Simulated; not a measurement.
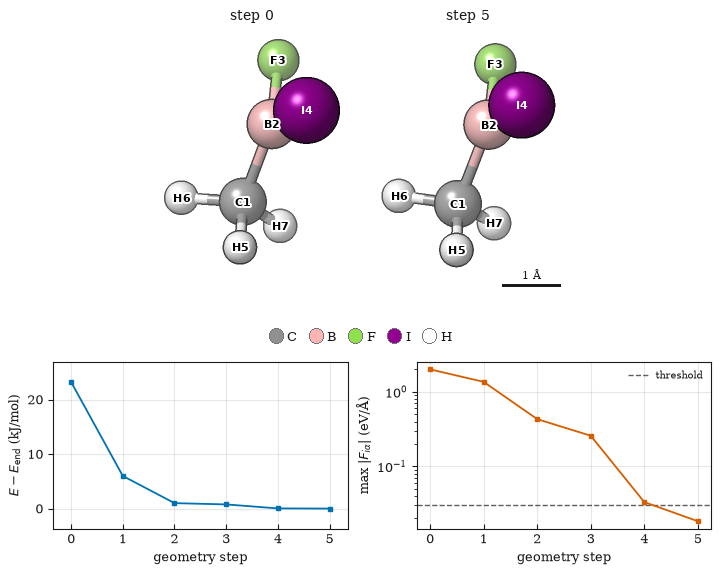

First and last geometry of a relaxation of CH3BFI (coarse preliminary run), with the history of the run. A ball-and-stick model, seen from a free direction.

The start comes from a force field.

The calculation used an electronic-structure code, RKS PBE-D4/def2-SVP. Set-up: force threshold 0.03 eV/Å; at most 200 steps.

**Read the history and describe the run.**

It converged. The largest move after the best rigid fit is that of I4, 0.091 Å. By element the largest moves are I 0.091 Å, F 0.089 Å, H 0.080 Å, C 0.055 Å, B 0.020 Å. Some distances before and after: B2–F3 1.416 → 1.330 Å, C1–H5 1.172 → 1.104 Å, C1–H6 1.135 → 1.112 Å, C1–B2 1.544 → 1.562 Å. Among the angles between lasting bonds that change: B2–C1–H5 109.3° → 114.4°, B2–C1–H7 113.8° → 109.3°, H5–C1–H6 104.7° → 108.9°. After 5 geometry steps the energy has fallen by 23.2 kJ/mol. The largest force component goes from 2 to 0.018 eV/Å. The run took roughly 12 core-seconds on a shared host.

```csv
step,"E − E(0), kJ/mol","largest force component, eV/Å"
0,0.00,2.0085
1,-17.23,1.3648
2,-22.21,0.4310
3,-22.45,0.2576
4,-23.18,0.0331
5,-23.21,0.0183
```
